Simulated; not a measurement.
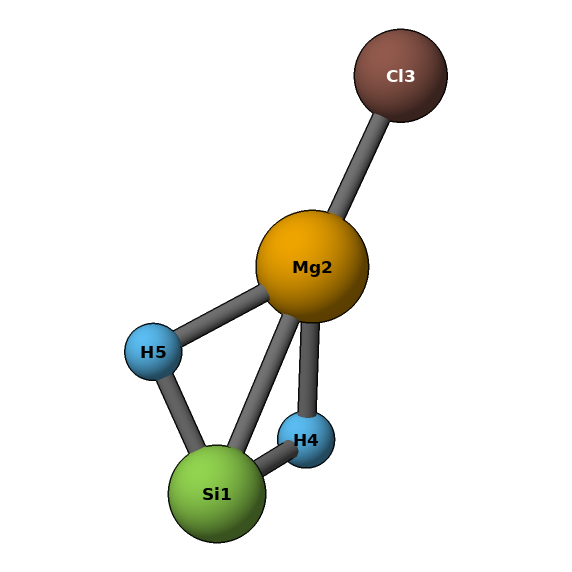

The questions are on Mulliken charges. The species is neutral and a spin doublet. The computed structure is the end point of a PBE0-D4/def2-TZVP optimisation. No frequency run is at hand to confirm it as a minimum. Properties computed with UKS PBE0-D4/def2-TZVP.

### Which atom carries the highest charge (most positive or least negative)?

Mg2 (0.64 e).

### And the lowest?

Cl3 (−0.45 e).

List the Mulliken charges.

| atom | value (e) |
| --- | --- |
| Si1 | −0.14 |
| Mg2 | 0.64 |
| Cl3 | −0.45 |
| H4 | −0.02 |
| H5 | −0.02 |

Mulliken values depend strongly on the basis set and can even reverse the polarity of a bond.

Timing: the PBE0-D4/def2-TZVP run behind this (5 atoms in its input) took 24 s of wall time on 2 threads of Arm Neoverse V1. The host was shared, so the time is rough. The program was a development build.
